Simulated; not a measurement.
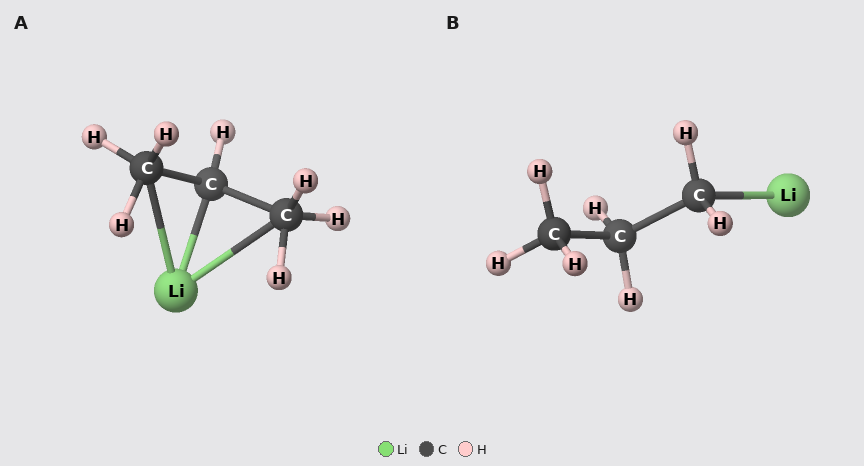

2 stationary structures of one formula. Geometries: PBE0-D4/def2-TZVP. Electronic energies: RHF-CCSD(T) (frozen core)/def2-TZVPP, without zero-point energy. No frequency run is at hand to confirm each as a minimum. Each is one conformer, not always the lowest.

Which is lowest in energy, and by how much?

B is lowest; A lies 0.315 eV above it.

Give E(B) − E(A) in eV at these levels too: r2SCAN-D4/def2-TZVPP; PBE-D4/def2-TZVPP; ωB97M-V/def2-TZVPP; PBE0-D4/def2-TZVP; B3LYP-D4/def2-TZVPP; RHF-CCSD(T) (frozen core)/def2-TZVPP; PBE0-D4/def2-TZVPP.

```json
{"level": "r2SCAN-D4/def2-TZVPP", "E(B) − E(A) (eV)": "−0.209"}
{"level": "PBE-D4/def2-TZVPP", "E(B) − E(A) (eV)": "−0.213"}
{"level": "ωB97M-V/def2-TZVPP", "E(B) − E(A) (eV)": "−0.287"}
{"level": "PBE0-D4/def2-TZVP", "E(B) − E(A) (eV)": "−0.252"}
{"level": "B3LYP-D4/def2-TZVPP", "E(B) − E(A) (eV)": "−0.274"}
{"level": "RHF-CCSD(T) (frozen core)/def2-TZVPP", "E(B) − E(A) (eV)": "−0.315"}
{"level": "PBE0-D4/def2-TZVPP", "E(B) − E(A) (eV)": "−0.238"}
```

Timing: 14 timed runs behind this (inputs of 11 atoms) took 1.9 to 59 s of wall time each (median 3.5 s), on 2 threads of AMD EPYC 7B13. Of these: PBE-D4/def2-TZVPP (2 runs), 1.9 s each; CCSD(T)/def2-TZVPP (2 runs), 54 to 59 s each. The times give a sense of scale, and aren't a controlled comparison. The hosts were shared, and the program was a development build.
